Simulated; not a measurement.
**BClFH4N: reaction (ligand exchange)**

Aim: the minimum-energy path and barrier of the reaction (ligand exchange). The ends are relaxed first, then joined by a nudged elastic band. Meant to form: B1–N5, H8–Cl2; to break: B1–Cl2, H8–N5. The start is a guess near the saddle point, from which both ends are pulled out.

Program: an electronic-structure code. Level of theory: RKS BHLYP-D4/6-31G*. These are calculated values, not measurements.

## 1. The structure to begin with

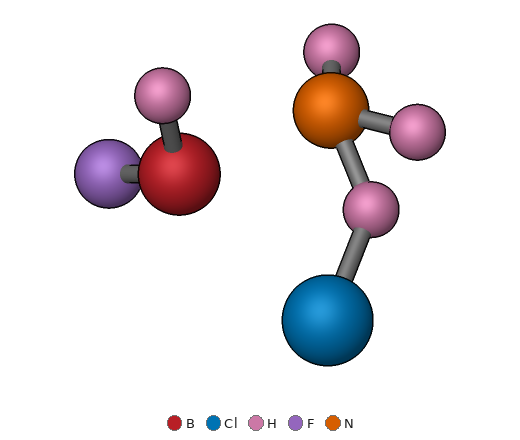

The starting structure, seen from a chosen angle (boron red, chlorine blue, hydrogen pink, fluorine purple, nitrogen orange).

Structure file:

```xyz
8

B     0.0000    0.0000    0.0000
Cl    0.0000    0.0000    2.2100
H     1.0305    0.0000   -0.5950
F    -1.1431    0.0000   -0.6600
N     0.0773   -1.7539    0.5833
H    -0.4410   -2.5119    0.0539
H     0.6400   -2.0009    1.4471
H     0.0556   -1.2621    1.6502
```

## 2. A restrained relaxation towards end A

Springs on the bonds that form and break draw the guess towards this end; the thresholds are loose.

input.yaml reads:

```yaml
crystal:
  periodic: [false, false, false]
  atoms:
    - { symbol: B, position_ang: [0.0, 0.0, 0.0] }
    - { symbol: Cl, position_ang: [0.0, 0.0, 2.21] }
    - { symbol: H, position_ang: [1.0305, 0.0, -0.595] }
    - { symbol: F, position_ang: [-1.1431, 0.0, -0.66] }
    - { symbol: "N", position_ang: [0.0773, -1.7539, 0.5833] }
    - { symbol: H, position_ang: [-0.441, -2.5119, 0.0539] }
    - { symbol: H, position_ang: [0.64, -2.0009, 1.4471] }
    - { symbol: H, position_ang: [0.0556, -1.2621, 1.6502] }
basis:
  gaussian: { orbitals: "6-31G*" }
hamiltonian:
  xc: { name: BHLYP }
  dispersion: d4
relax:
  f_tol: 0.15
  max_steps: 25
  restrain:
    - { distance: [0, 4], at: 2.75, k: 30.0 }
    - { distance: [7, 1], at: 2.57, k: 30.0 }
    - { distance: [0, 1], at: 1.86, k: 30.0 }
    - { distance: [7, 4], at: 1.06, k: 30.0 }
```

The run is started by

```bash
$ dft run input.yaml --threads 2 --pin off --max-ram 3072MiB --backend cpu --events-out ev --progress --plain --runs-dir out
```

The log of the run:

```text
Warning: RAYON_NUM_THREADS=2 ignored (pool sized by the plan → 2); use --threads N
The last accepted step is kept in <dir> (removed where the run ends without a failure and the disk answers)
Engine: dft, x86_64-unknown-linux-gnu
Functional definition: BHLYP
  parameter a = 0.5
  exchange = (1 - a)*b88_x + a*exact_x
  correlation = lyp_c
784 factors; integrals over basis functions are off by at most 5.9e-4 eV
mean field evaluation 1: about -17461.6272 eV, gradient 4.5e1 eV
mean field evaluation 2: about -17460.9742 eV, gradient 4.8e1 eV
mean field evaluation 4: about -17465.4402 eV, gradient 1.3e0 eV
mean field evaluation 8: about -17465.4842 eV, gradient 3.6e-2 eV
mean field evaluation 16: about -17465.4842 eV, gradient 1.7e-5 eV
mean field -17465.48421694 eV, -641.8447064423 hartree, gradient 1.7e-5 eV, S^2 0.000000; 0 other end points of the search recorded, 0 dependent functions left out
the calculation of the forces begins
reference -17465.48434532 eV, -641.8447111600 hartree; 21, 21 occupied and 51, 51 virtual orbitals, 784 factors
relax step   1: F+E_penalty+E_count = -17465.63388961 eV  Δ(F+E_penalty+E_count) = +0.000e0 eV  max|allowed force component| = 5.841e0 eV/Å  E_restraint = 35.36412306 eV  max|allowed force component, restraints' pulls added| = 3.840e1 eV/Å  Δτ_max = 0.0000 Å  (26 SCF iters, accepted)
  distance B 0 - N 4 = 1.8500 Å
  distance H 7 - Cl 1 = 1.3818 Å
  distance B 0 - Cl 1 = 2.2100 Å
  distance H 7 - N 4 = 1.1750 Å
these checks for a lower state are left out or cut short: starts, cluster_reference, orbital_swaps, neighbouring_geometries, increment
784 factors; integrals over basis functions are off by at most 3.8e-4 eV
mean field -17466.10313196 eV, -641.8674511494 hartree, gradient 1.8e-5 eV, S^2 0.000000; 0 other end points of the search recorded, 0 dependent functions left out
the calculation of the forces begins
reference -17466.10326167 eV, -641.8674559163 hartree; 21, 21 occupied and 51, 51 virtual orbitals, 784 factors
relax step   2: F+E_penalty+E_count = -17466.25188659 eV  Δ(F+E_penalty+E_count) = -6.180e-1 eV  max|allowed force component| = 5.281e0 eV/Å  E_restraint = 19.60238897 eV  max|allowed force component, restraints' pulls added| = 2.660e1 eV/Å  Δτ_max = 0.1947 Å  (35 SCF iters, accepted)
  distance B 0 - N 4 = 2.0778 Å
  distance H 7 - Cl 1 = 1.6992 Å
  distance B 0 - Cl 1 = 2.1676 Å
  distance H 7 - N 4 = 1.1058 Å
these checks for a lower state are left out or cut short: starts, cluster_reference, orbital_swaps, neighbouring_geometries, increment
784 factors; integrals over basis functions are off by at most 4.5e-4 eV
mean field -17466.62243637 eV, -641.8865352345 hartree, gradient 1.6e-5 eV, S^2 0.000000; 0 other end points of the search recorded, 0 dependent functions left out
the calculation of the forces begins
reference -17466.62256608 eV, -641.8865400016 hartree; 21, 21 occupied and 51, 51 virtual orbitals, 784 factors
relax step   3: F+E_penalty+E_count = -17466.77212596 eV  Δ(F+E_penalty+E_count) = -5.202e-1 eV  max|allowed force component| = 6.182e0 eV/Å  E_restraint = 8.11323363 eV  max|allowed force component, restraints' pulls added| = 1.617e1 eV/Å  Δτ_max = 0.1948 Å  (30 SCF iters, accepted)
  distance B 0 - N 4 = 2.3001 Å
  distance H 7 - Cl 1 = 2.0341 Å
  distance B 0 - Cl 1 = 2.0807 Å
  distance H 7 - N 4 = 1.0091 Å
these checks for a lower state are left out or cut short: starts, cluster_reference, orbital_swaps, neighbouring_geometries, increment
784 factors; integrals over basis functions are off by at most 6.7e-4 eV
mean field evaluation 32: about -17467.2980 eV, gradient 8.4e0 eV
mean field -17467.64725478 eV, -641.9241966167 hartree, gradient 1.5e-5 eV, S^2 0.000000; 0 other end points of the search recorded, 0 dependent functions left out
the calculation of the forces begins
reference -17467.64738501 eV, -641.9242014024 hartree; 21, 21 occupied and 51, 51 virtual orbitals, 784 factors
relax step   4: F+E_penalty+E_count = -17467.79376694 eV  Δ(F+E_penalty+E_count) = -1.022e0 eV  max|allowed force component| = 4.615e0 eV/Å  E_restraint = 2.19514065 eV  max|allowed force component, restraints' pulls added| = 7.724e0 eV/Å  Δτ_max = 0.1949 Å  (29 SCF iters, accepted)
  distance B 0 - N 4 = 2.4928 Å
  distance H 7 - Cl 1 = 2.3144 Å
  distance B 0 - Cl 1 = 1.9701 Å
  distance H 7 - N 4 = 1.0080 Å
these checks for a lower state are left out or cut short: starts, cluster_reference, orbital_swaps, neighbouring_geometries, increment
784 factors; integrals over basis functions are off by at most 8.5e-4 eV
mean field -17469.07933386 eV, -641.9768245522 hartree, gradient 1.7e-5 eV, S^2 0.000000; 0 other end points of the search recorded, 0 dependent functions left out
the calculation of the forces begins
reference -17469.07946807 eV, -641.9768294843 hartree; 21, 21 occupied and 51, 51 virtual orbitals, 784 factors
relax step   5: F+E_penalty+E_count = -17469.22184376 eV  Δ(F+E_penalty+E_count) = -1.428e0 eV  max|allowed force component| = 5.162e0 eV/Å  E_restraint = 0.17849126 eV  max|allowed force component, restraints' pulls added| = 4.639e0 eV/Å  Δτ_max = 0.1947 Å  (30 SCF iters, accepted)
  distance B 0 - N 4 = 2.6486 Å
  distance H 7 - Cl 1 = 2.5356 Å
  distance B 0 - Cl 1 = 1.8547 Å
  distance H 7 - N 4 = 1.0396 Å
these checks for a lower state are left out or cut short: starts, cluster_reference, orbital_swaps, neighbouring_geometries, increment
785 factors; integrals over basis functions are off by at most 7.7e-4 eV
mean field -17469.87946086 eV, -642.0062286770 hartree, gradient 1.3e-5 eV, S^2 0.000000; 0 other end points of the search recorded, 0 dependent functions left out
the calculation of the forces begins
reference -17469.87959675 eV, -642.0062336709 hartree; 21, 21 occupied and 51, 51 virtual orbitals, 785 factors
relax step   6: F+E_penalty+E_count = -17470.02077932 eV  Δ(F+E_penalty+E_count) = -7.989e-1 eV  max|allowed force component| = 3.142e0 eV/Å  E_restraint = 0.12466927 eV  max|allowed force component, restraints' pulls added| = 2.363e0 eV/Å  Δτ_max = 0.1998 Å  (29 SCF iters, accepted)
  distance B 0 - N 4 = 2.6678 Å
  distance H 7 - Cl 1 = 2.5618 Å
  distance B 0 - Cl 1 = 1.8326 Å
  distance H 7 - N 4 = 1.0328 Å
these checks for a lower state are left out or cut short: starts, cluster_reference, orbital_swaps, neighbouring_geometries, increment
785 factors; integrals over basis functions are off by at most 7.5e-4 eV
mean field -17470.44777264 eV, -642.0271137495 hartree, gradient 9.2e-6 eV, S^2 0.000000; 0 other end points of the search recorded, 0 dependent functions left out
the calculation of the forces begins
reference -17470.44791123 eV, -642.0271188427 hartree; 21, 21 occupied and 51, 51 virtual orbitals, 785 factors
relax step   7: F+E_penalty+E_count = -17470.58741590 eV  Δ(F+E_penalty+E_count) = -5.666e-1 eV  max|allowed force component| = 2.102e0 eV/Å  E_restraint = 0.06969702 eV  max|allowed force component, restraints' pulls added| = 1.143e0 eV/Å  Δτ_max = 0.1997 Å  (30 SCF iters, accepted)
  distance B 0 - N 4 = 2.7032 Å
  distance H 7 - Cl 1 = 2.5797 Å
  distance B 0 - Cl 1 = 1.8211 Å
  distance H 7 - N 4 = 1.0309 Å
these checks for a lower state are left out or cut short: starts, cluster_reference, orbital_swaps, neighbouring_geometries, increment
785 factors; integrals over basis functions are off by at most 7.2e-4 eV
mean field evaluation 64: about -17470.6515 eV, gradient 3.6e-4 eV
mean field -17470.65154112 eV, -642.0346021030 hartree, gradient 1.3e-5 eV, S^2 0.000000; 0 other end points of the search recorded, 0 dependent functions left out
the calculation of the forces begins
reference -17470.65168125 eV, -642.0346072531 hartree; 21, 21 occupied and 51, 51 virtual orbitals, 785 factors
relax step   8: F+E_penalty+E_count = -17470.78849062 eV  Δ(F+E_penalty+E_count) = -2.011e-1 eV  max|allowed force component| = 1.188e0 eV/Å  E_restraint = 0.04079461 eV  max|allowed force component, restraints' pulls added| = 4.313e-1 eV/Å  Δτ_max = 0.2000 Å  (30 SCF iters, accepted)
  distance B 0 - N 4 = 2.7268 Å
  distance H 7 - Cl 1 = 2.5829 Å
  distance B 0 - Cl 1 = 1.8287 Å
  distance H 7 - N 4 = 1.0278 Å
these checks for a lower state are left out or cut short: starts, cluster_reference, orbital_swaps, neighbouring_geometries, increment
785 factors; integrals over basis functions are off by at most 6.8e-4 eV
mean field -17470.66157149 eV, -642.0349707124 hartree, gradient 2.7e-5 eV, S^2 0.000000; 0 other end points of the search recorded, 0 dependent functions left out
the calculation of the forces begins
reference -17470.66171181 eV, -642.0349758691 hartree; 21, 21 occupied and 51, 51 virtual orbitals, 785 factors
relax step   9: F+E_penalty+E_count = -17470.79907319 eV  Δ(F+E_penalty+E_count) = -1.058e-2 eV  max|allowed force component| = 1.207e0 eV/Å  E_restraint = 0.04239570 eV  max|allowed force component, restraints' pulls added| = 3.558e-1 eV/Å  Δτ_max = 0.1083 Å  (28 SCF iters, accepted)
  distance B 0 - N 4 = 2.7288 Å
  distance H 7 - Cl 1 = 2.5799 Å
  distance B 0 - Cl 1 = 1.8279 Å
  distance H 7 - N 4 = 1.0247 Å
these checks for a lower state are left out or cut short: starts, cluster_reference, orbital_swaps, neighbouring_geometries, increment
785 factors; integrals over basis functions are off by at most 7.1e-4 eV
mean field -17470.66859022 eV, -642.0352286462 hartree, gradient 8.2e-6 eV, S^2 0.000000; 0 other end points of the search recorded, 0 dependent functions left out
the calculation of the forces begins
reference -17470.66873037 eV, -642.0352337964 hartree; 21, 21 occupied and 51, 51 virtual orbitals, 785 factors
relax step  10: F+E_penalty+E_count = -17470.80511459 eV  Δ(F+E_penalty+E_count) = -6.041e-3 eV  max|allowed force component| = 1.079e0 eV/Å  E_restraint = 0.03672124 eV  max|allowed force component, restraints' pulls added| = 4.415e-1 eV/Å  Δτ_max = 0.0980 Å  (29 SCF iters, accepted)
  distance B 0 - N 4 = 2.7299 Å
  distance H 7 - Cl 1 = 2.5705 Å
  distance B 0 - Cl 1 = 1.8315 Å
  distance H 7 - N 4 = 1.0249 Å
these checks for a lower state are left out or cut short: starts, cluster_reference, orbital_swaps, neighbouring_geometries, increment
785 factors; integrals over basis functions are off by at most 6.9e-4 eV
mean field -17470.67884698 eV, -642.0356055751 hartree, gradient 9.5e-6 eV, S^2 0.000000; 0 other end points of the search recorded, 0 dependent functions left out
the calculation of the forces begins
reference -17470.67898623 eV, -642.0356106924 hartree; 21, 21 occupied and 51, 51 virtual orbitals, 785 factors
relax step  11: F+E_penalty+E_count = -17470.81530391 eV  Δ(F+E_penalty+E_count) = -1.019e-2 eV  max|allowed force component| = 1.088e0 eV/Å  E_restraint = 0.03567186 eV  max|allowed force component, restraints' pulls added| = 6.782e-2 eV/Å  Δτ_max = 0.0995 Å  (29 SCF iters, accepted)
  distance B 0 - N 4 = 2.7355 Å
  distance H 7 - Cl 1 = 2.5785 Å
  distance B 0 - Cl 1 = 1.8258 Å
  distance H 7 - N 4 = 1.0295 Å
785 factors; integrals over basis functions are off by at most 6.9e-4 eV
mean field evaluation 96: about -17470.6788 eV, gradient 1.0e-1 eV
mean field -17470.67884698 eV, -642.0356055751 hartree, gradient 9.5e-6 eV, S^2 0.000000; 1 other end points of the search recorded, 0 dependent functions left out
the calculation of the forces begins
reference -17470.67898623 eV, -642.0356106924 hartree; 21, 21 occupied and 51, 51 virtual orbitals, 785 factors
Total energy: -17470.81544316 eV, -642.0406253922 hartree
Atom 0 at     0.015688     0.426286     0.021827 Å, force    -0.190048    -0.192174     1.088110 eV/Å
Atom 1 at    -0.272389     0.780030     1.789758 Å, force     0.135387     0.065979    -0.918286 eV/Å
Atom 2 at     1.113872     0.470925    -0.394668 Å, force     0.011477    -0.016636    -0.029858 eV/Å
Atom 3 at    -1.031286     0.323239    -0.745986 Å, force     0.045285    -0.009832    -0.001123 eV/Å
Atom 4 at     0.130372    -2.189644     0.813550 Å, force    -0.271292     0.813092     0.667107 eV/Å
Atom 5 at    -0.592835    -2.835855     0.542252 Å, force    -0.023397    -0.035995    -0.006812 eV/Å
Atom 6 at     0.983398    -2.710101     0.934554 Å, force     0.053341    -0.041650     0.001582 eV/Å
Atom 7 at    -0.127520    -1.793680     1.728214 Å, force     0.239247    -0.582782    -0.800718 eV/Å
Dipole moment:     0.143295    -0.515796     0.033698 e Å
```

Wall time 50 s (2 threads of AMD EPYC (Zen 3), shared host); peak memory 0.18 GiB.

Step by step:

| step | energy from step 1 (eV) | largest force component (eV/Å) |
| --- | --- | --- |
| 1 | 0.0000 | 5.8407 |
| 2 | -0.6180 | 5.2810 |
| 3 | -1.1382 | 6.1822 |
| 4 | -2.1599 | 4.6151 |
| 5 | -3.5880 | 5.1621 |
| 6 | -4.3869 | 3.1422 |
| 7 | -4.9535 | 2.1024 |
| 8 | -5.1546 | 1.1880 |
| 9 | -5.1652 | 1.2071 |
| 10 | -5.1712 | 1.0786 |
| 11 | -5.1814 | 1.0881 |

Step 1 is the start. Energies and forces in the table leave out the springs, which the log lists apart; the run stops on the force with the springs' pull added.

After: Bond lengths: B1–Cl2 1.826 Å, B1–H3 1.175 Å, B1–F4 1.302 Å, N5–H6 1.007 Å, N5–H7 1.007 Å, N5–H8 1.030 Å. Angles: Cl2–B1–H3 118.9°, Cl2–B1–F4 117.3°, H3–B1–F4 123.0°, H6–N5–H7 108.0°, H6–N5–H8 107.8°, H7–N5–H8 107.7°.

Pairs that crossed the distance rule for bonds on the way: moved apart B1–N5, Cl2–H8.

(Continued in part 2 of 4.)
